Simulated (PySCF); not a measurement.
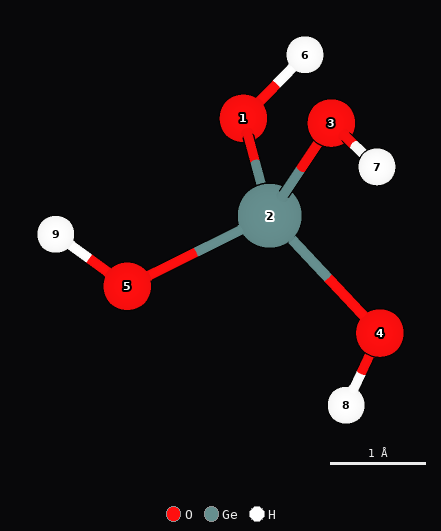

*The input geometry (ball-and-stick view, seen at a tilt; atoms are numbered from 1 in the order of the input). Sticks mark near contacts.*

Bond lengths as drawn: Ge–O 1.72 to 1.74 Å and H–O 0.93 to 0.96 Å.

## Geometry relaxation of GeH₄O₄

The run: geometry relaxation of GeH₄O₄, SMILES [OH][Ge]([OH])([OH])[OH]. Method and program: PBE0-D3(BJ)/def2-SVP geometry optimisation, gas phase (PySCF 2.14.0).

## What the program printed
```
step   0  E = -2379.33370042  max force = 0.033765
step   1  E = -2379.33717908  max force = 0.012659
step   2  E = -2379.33807463  max force = 0.002009
step   3  E = -2379.33812459  max force = 0.000510
step   4  E = -2379.33815283  max force = 0.000616
step   5  E = -2379.33816749  max force = 0.000708
step   6  E = -2379.33820191  max force = 0.000647
step   7  E = -2379.33822353  max force = 0.000508
step   8  E = -2379.33823251  max force = 0.000152
optimisation converged
```

## Trajectory as extended XYZ (Å, eV, eV/Å), 9 frames, from step=0 to step=8
```
9
Properties=species:S:1:pos:R:3:forces:R:3 step=0 energy=-64744.96779
O     0.9026   -0.4585   -1.4079   -0.8210  -0.5221  -0.5859
Ge   -0.0069   -0.0021   -0.0025    0.3541  -0.1998  -0.2576
O     0.3958    1.6259    0.3738    0.4013   1.0644  -0.0723
O     0.4007   -0.9530    1.3787    0.1424  -0.3546   0.8080
O    -1.6728   -0.2374   -0.3636   -0.4605  -0.7952   1.5841
H     1.7809   -0.1180   -1.4523    1.0079   0.4416   0.0293
H     0.2205    1.9090    1.2717   -0.0681  -0.0283   0.2380
H    -0.0284   -1.8112    1.4074   -0.0726  -0.1325  -0.0074
H    -1.9482    0.0222   -1.2139   -0.4834   0.5265  -1.7362
9
Properties=species:S:1:pos:R:3:forces:R:3 step=1 energy=-64745.06245
O     0.8296   -0.4387   -1.4832   -0.1379   0.1233   0.3421
Ge   -0.0552   -0.0052   -0.0143   -0.1412   0.1079   0.1660
O     0.3823    1.6792    0.3602   -0.1580  -0.6510  -0.1701
O     0.3317   -0.9595    1.4334   -0.0923   0.3589  -0.4878
O    -1.7758   -0.2974   -0.3543    0.5942   0.1065   0.1112
H     1.7116   -0.0457   -1.4907   -0.0640  -0.0105  -0.0009
H     0.1984    1.8864    1.2836    0.0003  -0.0056   0.0307
H    -0.1407   -1.7997    1.4354   -0.0329  -0.0133  -0.0084
H    -2.0074   -0.0374   -1.2542    0.0317  -0.0163   0.0172
9
Properties=species:S:1:pos:R:3:forces:R:3 step=2 energy=-64745.08682
O     0.8202   -0.4345   -1.4721    0.0321   0.0187   0.0260
Ge   -0.0568   -0.0047   -0.0134   -0.0369   0.0499   0.0497
O     0.3764    1.6601    0.3543   -0.0459  -0.1033   0.0207
O     0.3301   -0.9439    1.4206   -0.0253  -0.0009  -0.0741
O    -1.7580   -0.2986   -0.3468    0.0858   0.0348  -0.0274
H     1.6979   -0.0348   -1.4829   -0.0156  -0.0055  -0.0293
H     0.1981    1.8652    1.2798    0.0231   0.0296  -0.0115
H    -0.1480   -1.7816    1.4257    0.0082   0.0045   0.0370
H    -1.9854   -0.0453   -1.2491   -0.0255  -0.0279   0.0089
9
Properties=species:S:1:pos:R:3:forces:R:3 step=3 energy=-64745.08818
O     0.8216   -0.4297   -1.4711    0.0191   0.0029   0.0100
Ge   -0.0575   -0.0043   -0.0126   -0.0021   0.0083   0.0065
O     0.3737    1.6571    0.3578   -0.0210  -0.0110   0.0262
O     0.3283   -0.9441    1.4189   -0.0064  -0.0249  -0.0192
O    -1.7546   -0.3010   -0.3503    0.0074   0.0185  -0.0251
H     1.6971   -0.0263   -1.4886   -0.0082   0.0045  -0.0145
H     0.2024    1.8668    1.2833    0.0166   0.0126  -0.0114
H    -0.1507   -1.7810    1.4323    0.0043   0.0114   0.0204
H    -1.9858   -0.0556   -1.2537   -0.0096  -0.0223   0.0071
9
Properties=species:S:1:pos:R:3:forces:R:3 step=4 energy=-64745.08895
O     0.8244   -0.4229   -1.4701    0.0036  -0.0104   0.0006
Ge   -0.0581   -0.0040   -0.0119    0.0103  -0.0143  -0.0136
O     0.3695    1.6559    0.3628   -0.0043   0.0317   0.0035
O     0.3270   -0.9456    1.4176    0.0140  -0.0144   0.0104
O    -1.7519   -0.3063   -0.3558   -0.0286   0.0056   0.0010
H     1.6952   -0.0106   -1.4955   -0.0005   0.0143   0.0001
H     0.2092    1.8695    1.2890    0.0048  -0.0072   0.0021
H    -0.1553   -1.7799    1.4415   -0.0083   0.0066   0.0001
H    -1.9856   -0.0743   -1.2617    0.0090  -0.0119  -0.0041
9
Properties=species:S:1:pos:R:3:forces:R:3 step=5 energy=-64745.08935
O     0.8270   -0.4178   -1.4694   -0.0005  -0.0150  -0.0040
Ge   -0.0584   -0.0040   -0.0116    0.0102  -0.0148  -0.0143
O     0.3651    1.6563    0.3655    0.0000   0.0364  -0.0094
O     0.3274   -0.9460    1.4173    0.0205  -0.0063   0.0174
O    -1.7503   -0.3117   -0.3589   -0.0318   0.0011   0.0144
H     1.6925    0.0050   -1.4996    0.0013   0.0164   0.0050
H     0.2135    1.8688    1.2933   -0.0006  -0.0142   0.0087
H    -0.1599   -1.7770    1.4474   -0.0130   0.0029  -0.0071
H    -1.9824   -0.0918   -1.2680    0.0140  -0.0065  -0.0109
9
Properties=species:S:1:pos:R:3:forces:R:3 step=6 energy=-64745.09028
O     0.8355   -0.4034   -1.4675   -0.0046  -0.0207  -0.0097
Ge   -0.0585   -0.0041   -0.0109    0.0058  -0.0101  -0.0108
O     0.3498    1.6589    0.3716    0.0048   0.0333  -0.0295
O     0.3303   -0.9457    1.4175    0.0267   0.0080   0.0224
O    -1.7458   -0.3292   -0.3664   -0.0258  -0.0036   0.0325
H     1.6823    0.0546   -1.5100    0.0024   0.0159   0.0110
H     0.2234    1.8624    1.3049   -0.0094  -0.0212   0.0191
H    -0.1745   -1.7653    1.4629   -0.0173  -0.0043  -0.0159
H    -1.9681   -0.1464   -1.2860    0.0175   0.0026  -0.0191
9
Properties=species:S:1:pos:R:3:forces:R:3 step=7 energy=-64745.09087
O     0.8428   -0.3935   -1.4659   -0.0032  -0.0166  -0.0074
Ge   -0.0581   -0.0042   -0.0107    0.0015  -0.0026  -0.0036
O     0.3362    1.6621    0.3746    0.0038   0.0187  -0.0249
O     0.3341   -0.9442    1.4184    0.0189   0.0096   0.0145
O    -1.7421   -0.3432   -0.3708   -0.0126  -0.0024   0.0261
H     1.6727    0.0939   -1.5165    0.0018   0.0099   0.0085
H     0.2275    1.8543    1.3126   -0.0098  -0.0159   0.0145
H    -0.1857   -1.7539    1.4727   -0.0114  -0.0050  -0.0128
H    -1.9529   -0.1895   -1.2984    0.0112   0.0043  -0.0148
9
Properties=species:S:1:pos:R:3:forces:R:3 step=8 energy=-64745.09112
O     0.8468   -0.3911   -1.4648   -0.0002  -0.0061  -0.0006
Ge   -0.0573   -0.0042   -0.0107   -0.0010   0.0018   0.0004
O     0.3287    1.6647    0.3742    0.0016   0.0024  -0.0078
O     0.3372   -0.9421    1.4196    0.0045   0.0044   0.0028
O    -1.7405   -0.3496   -0.3713    0.0002  -0.0004   0.0074
H     1.6680    0.1109   -1.5179    0.0003   0.0027   0.0018
H     0.2250    1.8488    1.3146   -0.0054  -0.0039   0.0039
H    -0.1897   -1.7474    1.4752   -0.0018  -0.0021  -0.0038
H    -1.9439   -0.2082   -1.3028    0.0019   0.0013  -0.0041
```

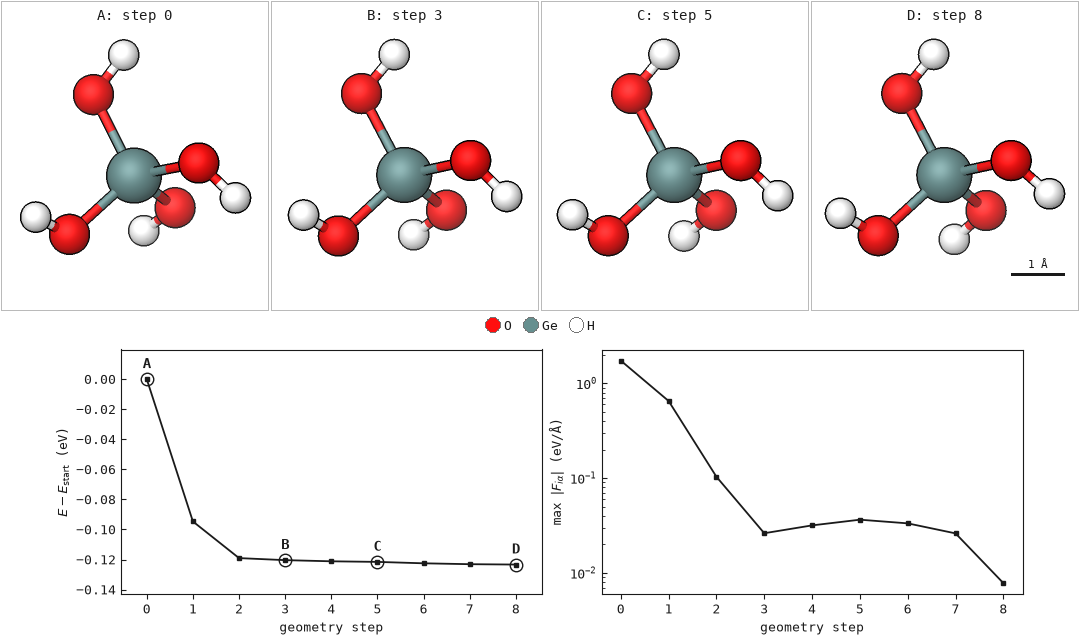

*Frames of the relaxation (ball-and-stick view, seen at a tilt) above the curves, on which the letters mark them (steps are counted from 0).*

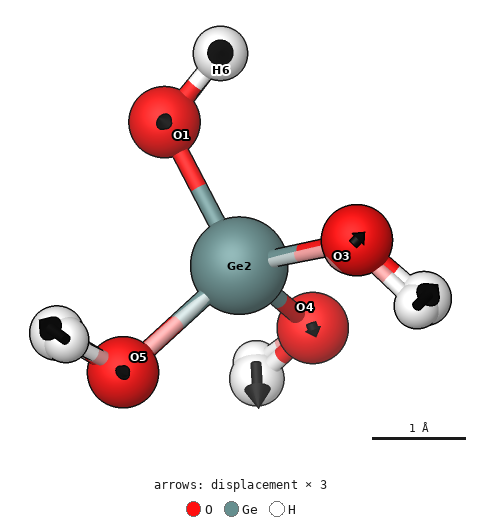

*Start (faint) and end (solid) with the displacements as black arrows, magnified 3 times (ball-and-stick view, seen at a tilt). The two geometries are laid on each other by the best rigid fit.*

The energy falls by 0.123 eV in 8 geometry steps. The largest force component goes from 1.7 to 0.0078 eV/Å. The largest moves after the best rigid fit, 0.19 Å, are those of H6, H8 and H9. Largest moves by element: H 0.19 Å, O 0.07 Å, Ge 0.01 Å. Distances before and after: Ge2–O3 1.719 → 1.756 Å, O5–H9 0.931 → 0.964 Å, Ge2–O4 1.726 → 1.755 Å, O1–H6 0.943 → 0.964 Å. Among the angles that change: Ge2–O5–H9 116.1° → 111.8°, O1–Ge2–O4 112.3° → 116.2°, O4–Ge2–O5 108.7° → 106.1°. (Atoms are counted from 1 in the order of the input.)

This output came from the following input.

## Input
```
{"job": {"xc": "PBE0", "basis": "def2-SVP", "d3": "d3bj", "grid": 2, "kind": "geom", "shake": 0.01}, "charge": 0, "multiplicity": 1}
O      0.902631    -0.458505    -1.407909
Ge    -0.006851    -0.002074    -0.002462
O      0.395792     1.625901     0.373777
O      0.400710    -0.953006     1.378676
O     -1.672851    -0.237420    -0.363583
H      1.780898    -0.118031    -1.452276
H      0.220472     1.908992     1.271682
H     -0.028356    -1.811203     1.407402
H     -1.948197     0.022198    -1.213856
```

The first line tells a small driver script what to run in PySCF; the rest is the geometry in Å.

Command:
```bash
OMP_NUM_THREADS=1 python <driver script> task.json out
```

## Summary

- outcome: converged
- total energy: −2379.338233 hartree
- dipole moment: 0.05 D
- point group: S4
- hardware: 1 CPU thread, shared host
- wall time: 68 s
- peak memory: 0.56 GiB

Hardware used: one thread of Intel Xeon Platinum 8259CL. The machine was shared with other jobs.
